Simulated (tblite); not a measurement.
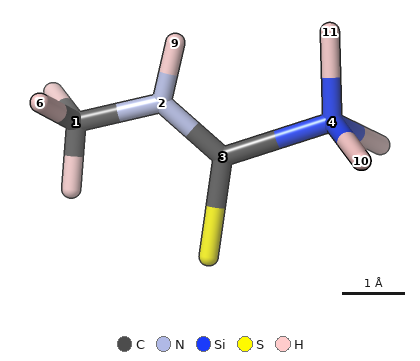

Figure 1. The structure as given in the input (stick view, seen on its broad side; atoms are numbered from 1 in the order of the input). Bond lengths as drawn: C–H 1.09 Å, C–N 1.34 to 1.44 Å, C–S 1.65 Å, C–Si 1.90 Å, H–N 1.01 Å and H–Si 1.46 to 1.47 Å.

# Relaxed scan, with input and output: C2H7NSSi

The run: relaxed scan of C2H7NSSi, SMILES CNC([SiH3])=S. Method and program: GFN2-xTB relaxed scan under a harmonic restraint, gas phase (tblite 0.8.0).

Input file
```
{"job": {"xc": "GFN2-xTB", "basis": "xTB", "coordinate": [["t", [3, 2, 1, 0], 0.25], ["t", [3, 2, 1, 8], 0.25], ["t", [4, 2, 1, 0], 0.25], ["t", [4, 2, 1, 8], 0.25]], "kind": "drive"}, "charge": 0, "multiplicity": 1}
C     -2.001248    -0.343080     0.160200
N     -0.712175     0.256974    -0.072258
C      0.447958    -0.401871    -0.127422
Si     2.074154     0.531136    -0.436066
S      0.559872    -2.036211     0.066809
H     -2.458983     0.072401     1.059819
H     -2.663255    -0.169097    -0.690165
H     -1.855407    -1.414486     0.290745
H     -0.696490     1.258037    -0.204298
H      2.931893     0.313184     0.721942
H      1.730766     1.953989    -0.575372
H      2.654128     0.012114    -1.668125
```

The first line tells a small driver script what to run in tblite; the rest is the geometry in Å.

Machine: 1 CPU thread, shared host.

Command:
```bash
OMP_NUM_THREADS=1 python <driver script> task.json out
```

What the program printed
```
point  coordinate     E/eV
  0    -75.600     -428.03143
  1    -61.100     -427.92045
  2    -46.700     -427.73963
  3    -31.700     -427.52156
  4    -16.100     -427.32527
  5      0.200     -427.23413
  6     16.500     -427.32096
  7     32.200     -427.52574
  8     47.100     -427.74781
  9     61.500     -427.91812
 10     75.800     -428.01971
 11     90.200     -428.05372
```

Key numbers

| quantity | value |
| --- | --- |
| outcome | converged |
| wall time | 4.2 s |
| peak memory | 0.19 GiB |

Hardware: one thread of Arm Neoverse N1. The machine was shared with other jobs.
